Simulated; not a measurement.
# NbC/ScN/NbC, plane by plane

A film of ScN between NbC on both sides, with empty space beyond the electrodes. The atoms were relaxed with PBE.

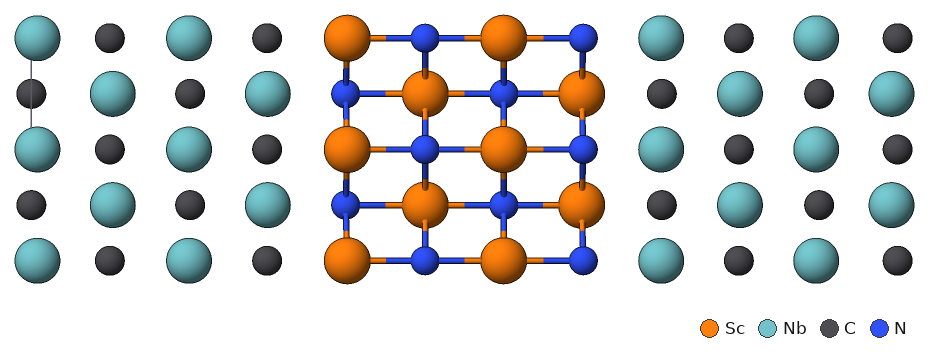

ScN has the rock-salt structure here. Left to right the picture shows four planes of NbC, four planes that hold Sc and N, and four planes of NbC. From its first to its last plane the ScN film measures 6.75 Å. On both sides the electrode's nearest plane stands 2.26 Å away. To share one net in the plane, the materials are stretched (+) or compressed (−) along the interface: ScN by −0.4 %.

```
plane         atoms  distance to the next (Å)
    1  1 C and 1 Nb                      2.20
    2  1 C and 1 Nb                      2.24
    3  1 C and 1 Nb                      2.23
    4  1 C and 1 Nb                      2.26
    5  1 N and 1 Sc                      2.25
    6  1 N and 1 Sc                      2.25
    7  1 N and 1 Sc                      2.25
    8  1 N and 1 Sc                      2.26
    9  1 C and 1 Nb                      2.23
   10  1 C and 1 Nb                      2.24
   11  1 C and 1 Nb                      2.20
   12  1 C and 1 Nb
```

Cost of the run (relaxation of atoms, PBE, ScNb2C2N, 24 atoms, k-mesh 8×8×1, cutoff 420 eV): 2 min of wall time on 4 threads of Arm Neoverse V1, shared host.
